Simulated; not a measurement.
# Single-point calculation of LiNbO$_{2}$

System: LiNbO$_{2}$ (I-4m2, 4 atoms in the cell).
Method: DFT PBE, scalar-relativistic, plane waves, PAW, spin-polarised.

The structure was made by a generator, so it may or may not be a known phase. Figures and captions count atoms from 1; the log counts them from 0 in places.

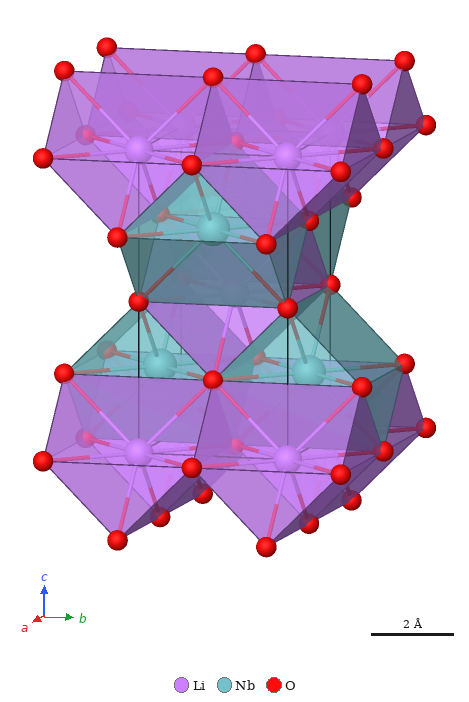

*The structure (polyhedral view of the cell 2 times as large as that of the calculation, set on its symmetry axes, seen slightly off an axis; polyhedra are completed across the faces of the cell).*

## Input
```yaml
crystal:
  lattice:
    - [-1.90010019, 1.90010019, 3.76408919]
    - [1.90010019, -1.90010019, 3.76408919]
    - [1.90010019, 1.90010019, -3.76408919]
  atoms:
    - { symbol: Li, position: [0.0, 0.0, 0.0] }
    - { symbol: Nb, position: [0.25, 0.75, 0.5] }
    - { symbol: O, position: [0.75, 0.25, 0.5] }
    - { symbol: O, position: [0.5, 0.5, 0.0] }
basis:
  ecutwfc: 420
kpoints:
  mp_grid: { grid: [6, 6, 6] }
hamiltonian:
  xc: pbe
scf:
  occupations: { method: gaussian, width: 0.1 }
  lower_state_search: "off"
output:
  forces: true
  stress: true
  eigenvalues: true
  populations: true
magnetization:
  spin_polarized: true
```

Machine: 1 thread of Arm Neoverse V2, 24 GiB of memory available, shared host.

Command:
```bash
dft run input.yaml --threads 1 --pin off --max-ram 2560MiB --backend cpu --events-out ev --progress --plain --runs-dir out
```

## Log
```
band count auto-derived: 20 (N_el = 28.0; filled up to band 14; 18 by the electrons, moments and atoms)
Engine: dft, aarch64-unknown-linux-gnu
Pseudopotentials: kind: paw
Pseudopotential: Li, paw, valence charge 3, recommended cutoff 420 eV (normal), Li.paw
Pseudopotential: Nb, paw, valence charge 13, recommended cutoff 420 eV (normal), Nb.paw
Pseudopotential: O, paw, valence charge 6, recommended cutoff 420 eV (normal), O.paw
Functional definition: PBE
  parameter kappa = 0.804
  parameter beta = 0.06672455060314922
  exchange = pbe_x(kappa = kappa, mu = beta*pi^2/3)
  correlation = pbe_c(beta = beta)
Crystal: 4 atoms, lattice volume = 54.359 Å³
Basis set: ecut = 420 eV, 1057 PW (Γ), exchange–correlation on 64×64×64 points (8 copies of the dense FFT grid, shifted against one another)
Bands: 20, of which v1, the nominal top of the filled ones, is band 14 counted from 1 (13 counted from 0)
Symmetry: 8 space group operations
Space group: I-4m2 (ITA 119), of the structure as read, at distance tolerance 3.8e-5 Å
k-points: 30 of 216 (time reversal used)
Non-local potential: Li, projectors of the file, l = 0: 3, l = 1: 2, l = 2: 1
Non-local potential: Nb, projectors of the file, l = 0: 3, l = 1: 2, l = 2: 2, l = 3: 1
Non-local potential: O, projectors of the file, l = 0: 2, l = 1: 2, l = 2: 1
PAW form: soft (Blöchl's): semilocal exchange-correlation on the pseudo side does not see the compensation charge
PAW one-centre angular grid: Li, 110 points (default); XC on 64 Gauss nodes
PAW one-centre angular grid: Nb, 590 points (default); XC on 64 Gauss nodes
PAW one-centre angular grid: O, 110 points (default); XC on 64 Gauss nodes
Initial density: superposition of atomic densities (chi_scale 0.1, normalization cell, long waves kept (reshape's long-wave potential 0.00 eV rms))
Initial wavefunctions: pseudopotential atomic-orbital guess
Functional: x = pbe(κ = 0.804, μ = 0.2195149727645171), c = pbe(β = 0.06672455060314922)
SCF iter   1: F=—  HF=-5888.132433 eV  |F-HF|=—  |Δ(HF+E_count)|=         —  Δρ=6.33e-2 (↑6.33e-2 ↓6.33e-2)  dr2=9.65e0  dr2_m=0.00e0  M=0.000 μB ∫|m|=0.000 μB  β_m=0.30  ethr=3.10e-3  ⟨swp⟩=5.9  Hψ=2879  notcnv=0
preconditioner: auto → Kerker (q_TF=auto, 2.443 Å⁻¹)  [metal: Δε(μ)=0.012 eV  Ē_g=7.681 eV  σ=0.100 eV  W_gap=0.07  n_scr=14 (ndim 8)  ℏωp=21.4 eV  f_vac=0.000  D(μ)=3.67/eV (n_scr^D=36)]
spin=Collinear: Kerker preconditioning applied to the charge; magnetization (m = ρ↑ − ρ↓) channel mixes plain (no charge-response kernel on spin).
SCF iter   2: F=—  HF=-5887.301332 eV  |F-HF|=—  |Δ(HF+E_count)|=   8.31e-1  Δρ=2.01e-2 (↑2.01e-2 ↓2.01e-2)  dr2=1.24e0  dr2_m=0.00e0  M=0.000 μB ∫|m|=0.000 μB  β_m=0.27  ethr=3.10e-3  ⟨swp⟩=2.0  Hψ=1277  notcnv=0  defer=13
SCF iter   3: F=—  HF=-5884.443970 eV  |F-HF|=—  |Δ(HF+E_count)|=    2.86e0  Δρ=7.73e-2 (↑6.84e-2 ↓7.73e-2)  dr2=1.77e0  dr2_m=2.32e0  M=3.912 μB ∫|m|=3.912 μB  ethr=3.10e-3  ⟨swp⟩=2.0  Hψ=887  notcnv=0  defer=16
Mixer restart at iter 3: flushing history
SCF iter   4: F=—  HF=-5887.051438 eV  |F-HF|=—  |Δ(HF+E_count)|=         —  Δρ=4.00e-2 (↑3.64e-2 ↓4.00e-2)  dr2=3.36e-1  dr2_m=6.57e-1  M=2.000 μB ∫|m|=2.094 μB  β_m=0.27  ethr=3.10e-3  ⟨swp⟩=4.2  Hψ=3094  notcnv=0  defer=15
SCF iter   5: F=—  HF=-5887.199405 eV  |F-HF|=—  |Δ(HF+E_count)|=   1.48e-1  Δρ=3.03e-2 (↑3.03e-2 ↓2.88e-2)  dr2=1.40e-1  dr2_m=3.92e-1  M=1.998 μB ∫|m|=2.127 μB  β_m=0.63  ethr=1.20e-3  ⟨swp⟩=1.4  Hψ=1694  notcnv=0  defer=46
SCF iter   6: F=—  HF=-5887.465677 eV  |F-HF|=—  |Δ(HF+E_count)|=   2.66e-1  Δρ=1.89e-2 (↑9.93e-3 ↓1.89e-2)  dr2=5.02e-1  dr2_m=2.05e-2  M=1.973 μB ∫|m|=2.200 μB  β_m=0.52  ethr=4.99e-4  ⟨swp⟩=2.1  Hψ=1997  notcnv=0  defer=46
SCF iter   7: F=—  HF=-5887.414568 eV  |F-HF|=—  |Δ(HF+E_count)|=   5.11e-2  Δρ=5.52e-3 (↑5.52e-3 ↓3.30e-3)  dr2=6.30e-3  dr2_m=8.67e-3  M=1.964 μB ∫|m|=2.295 μB  β_m=0.76  ethr=4.99e-4  ⟨swp⟩=2.1  Hψ=2006  notcnv=0  defer=45
SCF iter   8: F=—  HF=-5887.425793 eV  |F-HF|=—  |Δ(HF+E_count)|=   1.12e-2  Δρ=2.98e-3 (↑2.75e-3 ↓2.98e-3)  dr2=1.39e-2  dr2_m=9.96e-4  M=1.973 μB ∫|m|=2.390 μB  β_m=0.70  ethr=2.25e-5  ⟨swp⟩=2.1  Hψ=2207  notcnv=0  defer=45
SCF iter   9: F=—  HF=-5887.425597 eV  |F-HF|=—  |Δ(HF+E_count)|=   1.96e-4  Δρ=1.91e-3 (↑1.91e-3 ↓1.25e-3)  dr2=3.76e-3  dr2_m=3.69e-4  M=1.974 μB ∫|m|=2.416 μB  β_m=0.64  ethr=2.25e-5  ⟨swp⟩=2.0  Hψ=1739  notcnv=0  defer=45
SCF iter  10: F=—  HF=-5887.425610 eV  |F-HF|=—  |Δ(HF+E_count)|=   1.31e-5  Δρ=9.16e-4 (↑9.16e-4 ↓5.39e-4)  dr2=5.94e-4  dr2_m=1.38e-4  M=1.975 μB ∫|m|=2.434 μB  β_m=0.82  ethr=1.34e-5  ⟨swp⟩=1.3  Hψ=1258  notcnv=0  defer=45
SCF iter  11: F=—  HF=-5887.425756 eV  |F-HF|=—  |Δ(HF+E_count)|=   1.46e-4  Δρ=2.68e-4 (↑2.68e-4 ↓1.23e-4)  dr2=5.40e-5  dr2_m=1.01e-5  M=1.976 μB ∫|m|=2.454 μB  β_m=0.91  ethr=2.12e-6  ⟨swp⟩=2.2  Hψ=1607  notcnv=0  defer=45
SCF iter  12: F=—  HF=-5887.425763 eV  |F-HF|=—  |Δ(HF+E_count)|=   7.12e-6  Δρ=3.13e-5 (↑3.13e-5 ↓1.99e-5)  dr2=1.28e-6  dr2_m=1.07e-7  M=1.976 μB ∫|m|=2.460 μB  β_m=0.96  ethr=1.93e-7  ⟨swp⟩=2.2  Hψ=1625  notcnv=0  defer=45
iter 13 did not close the SCF: its close was put off for a magnetic moment that had not settled (scf_convergence_deferred on its scf_iter line)
SCF iter  13: F=-5887.425763 eV  HF=-5887.425763 eV  |F-HF|=3.57e-10  |Δ(HF+E_count)|=   1.54e-7  Δρ=6.21e-6 (↑6.21e-6 ↓5.83e-6)  dr2=3.97e-8  dr2_m=1.25e-8  M=1.976 μB ∫|m|=2.460 μB  β_m=0.98  ethr=3.57e-10  ⟨swp⟩=5.2  Hψ=4811  notcnv=0
SCF iter  14: F=-5887.425763 eV  HF=-5887.425763 eV  |F-HF|=2.16e-10  |Δ(HF+E_count)|=   1.31e-8  Δρ=1.90e-6 (↑1.90e-6 ↓9.32e-7)  dr2=2.37e-9  dr2_m=6.34e-10  M=1.976 μB ∫|m|=2.460 μB  ethr=1.42e-10  ⟨swp⟩=1.5  Hψ=3559  notcnv=0
SCF 1 converged in 14 iterations: F = -5887.425763 eV  dr2 = 2.37e-9
  greatest PAW one-centre occupation: 1.000 electrons in one spin orbital (limit 2), on the Li atom at site 0 (counted from 0), in its partial waves of l = 0
```

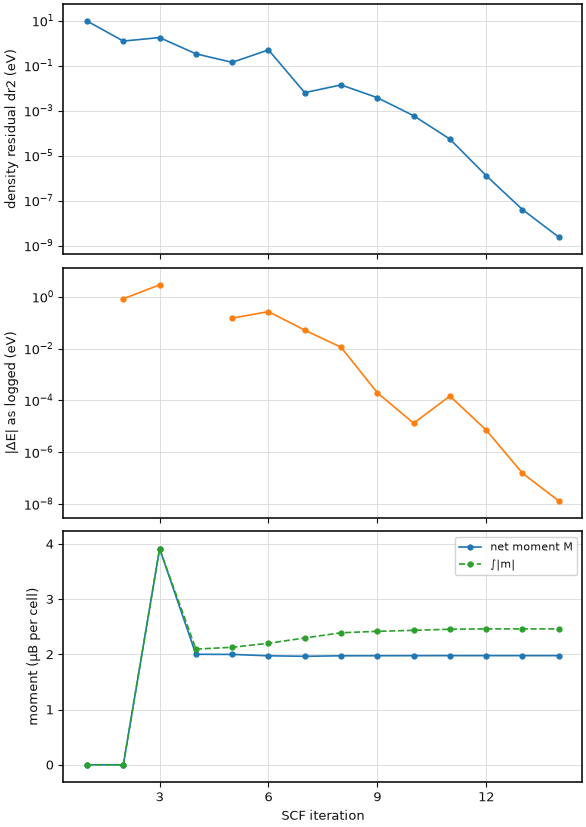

*Convergence of the self-consistent field: density residual dr2, size of the energy change and magnetic moment against the SCF iteration.*

The residual falls unevenly and jumps up by a factor of two or more 2 times on the way down. The net moment goes from 0.0 to 2.0 μB per cell, with excursions between 0.0 and 3.9 on the way.

```
SCF converged after 14 iterations
Magnetization: 1.9760 μB (14.9880 up, 13.0120 down)
Absolute magnetization: 2.4632 μB (∫|ρ↑−ρ↓|, with the PAW one-centre terms)
Spin contamination: 0.0893 ħ² per cell (⟨S²⟩ above its minimum at these occupations)
Per-site moments (μB) at R_I (Å): [(0.13038830552191796, 1.1031944135442646), (1.4696841645236924, 1.1031944135442646), (0.013301566245855847, 1.1031944135442646), (-0.2073222984293473, 1.1031944135442646)]
Free energy (F): -5887.425763 eV
Harris-Foulkes:  -5887.425763 eV  (|F-HF|=2.16e-10)
Internal energy: -5887.408964 eV  (E = F + TS)
E sigma→0 (E₀):  -5887.417363 eV
Entropy (-TS):   -0.016799 eV (-4.200 meV/atom)
Fermi energy:    8.191000 eV
--- Per-component energies (eV) ---
  E_band       = -277.541751
  E_kinetic    = 744.317880
  E_local      = -1663.941741  (includes V_loc(G=0)·N_el)
  E_nonlocal   = 184.368572
  E_hartree    = 525.383380
  E_xc         = -326.512626
  E_vxc        = -405.163680  (∫ρ·V_xc dr)
  E_paw        = -3407.816305  (= ΣΔE_a)
  E_vpaw       = -187.894225  (= ΣTr[D̂ρ^β])
  E_aug_tail   = 0.004632  (compensation charges beyond the density's cutoff)
  E_ewald      = -1943.212754
  E_smearing   = -0.016799  (= −TS)
  E_closure    = 0.000000  (closes the sum)
  Σ components = -5887.425763   (vs F -5887.425763, Δ=0.00e0)
--- Forces (eV/Å), atoms counted from 1 ---
  atom   1  Li     0.00000000    -0.00000000    -0.00000000
  atom   2  Nb    -0.00000000     0.00000000     0.00000000
  atom   3  O     -0.00000000    -0.00000000    -0.00000000
  atom   4  O      0.00000000     0.00000000     0.00000000
  max |Σ_I F_I| component: 4.86e-17 eV/Å
--- Stress (GPa, compression-positive) ---
      -36.040660       0.000000      -0.000000
        0.000000     -36.040660      -0.000000
       -0.000000      -0.000000      -2.488558
  P = ⅓ Tr σ = -24.8566 GPa (-248.566 kbar)
--- Band table (eV; the first three rows and the last of 60) ---
  k-point 0 ↑: bands = ["-48.5824", "-38.6786", "-24.6772", "-24.5864", "-24.5864", "-9.5894", "-8.1417", "4.1928", "4.6369", "4.6369", "5.6231", "5.6552", "5.6552", "7.1736", "7.9980", "8.2352", "8.2972", "8.9863", "8.9863", "15.3611"]
  k-point 1 ↑: bands = ["-48.5811", "-38.6787", "-24.6763", "-24.5996", "-24.5976", "-9.4478", "-8.2169", "3.8592", "4.3068", "4.4750", "4.5411", "5.9030", "6.5911", "7.4106", "7.9020", "8.2660", "8.9955", "9.0274", "10.0626", "14.9525"]
  k-point 2 ↑: bands = ["-48.5784", "-38.6789", "-24.6744", "-24.6233", "-24.6201", "-9.1377", "-8.4598", "3.7466", "4.1023", "4.2177", "4.3330", "5.9836", "7.1013", "7.3710", "8.0356", "8.2728", "8.9557", "9.2471", "11.9048", "14.7437"]
  k-point 29 ↓: bands = ["-47.4691", "-38.6057", "-23.3547", "-23.3547", "-23.3537", "-9.2198", "-8.8663", "4.5336", "4.5336", "4.7895", "5.6908", "6.4465", "6.4465", "8.0150", "8.8628", "9.3514", "9.4312", "9.4312", "11.1499", "13.2224"]
--- Löwdin populations: 4 sites ---
  site symbol       q [e]    m [muB]
     0     Li      2.3507     0.0403
     1     Nb     12.0855     2.0837
     2      O      6.7175     0.0075
     3      O      6.6461    -0.2178
  spilling = 0.007150 (of n_electrons = 28.000000)
```

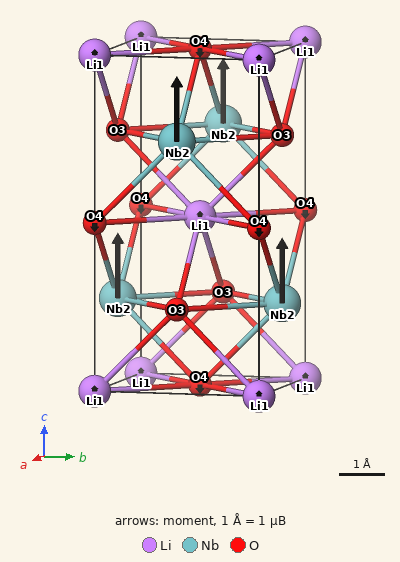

*Magnetic moments of the sites as black arrows (ball-and-stick view of the cell 2 times as large as that of the calculation, set on its symmetry axes, seen slightly off an axis; atoms are numbered from 1 in the order of the input); small moments hardly show. The run is collinear, so the axis drawn is arbitrary.*

Site moments: Nb2 (1.47 μB); O4 (−0.21 μB); Li1 (0.13 μB). They are counted near the atoms and needn't add up to the moment of the cell.

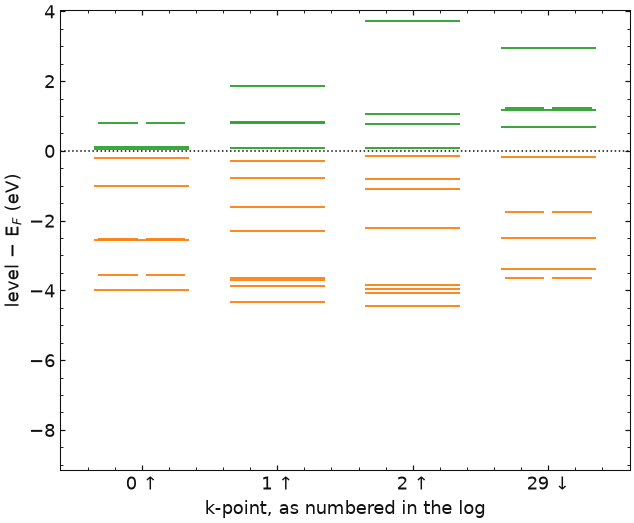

*Kohn–Sham levels near the Fermi level (dotted) at the few k-points that the log prints; levels within 0.02 eV of each other stand side by side.*

The system is metallic on the full mesh.

## Key numbers

```json
{"quantity": "outcome", "value": "converged"}
{"quantity": "space group (tolerance 0.01 Å)", "value": "I-4m2 (119)"}
{"quantity": "electrons treated", "value": "28"}
{"quantity": "free energy", "value": "−5887.4258 eV"}
{"quantity": "Fermi energy", "value": "8.191 eV"}
{"quantity": "gap on the k-point mesh", "value": "none (metallic)"}
{"quantity": "net moment of the cell", "value": "1.98 μB"}
{"quantity": "integrated absolute moment", "value": "2.46 μB"}
{"quantity": "pressure", "value": "−24.86 GPa"}
{"quantity": "largest force (length of the vector)", "value": "under 0.001 eV/Å"}
{"quantity": "wall time", "value": "11 s"}
{"quantity": "peak memory", "value": "0.36 GiB"}
```

## Notes

The program warns: spin is on but no starting moments are given.
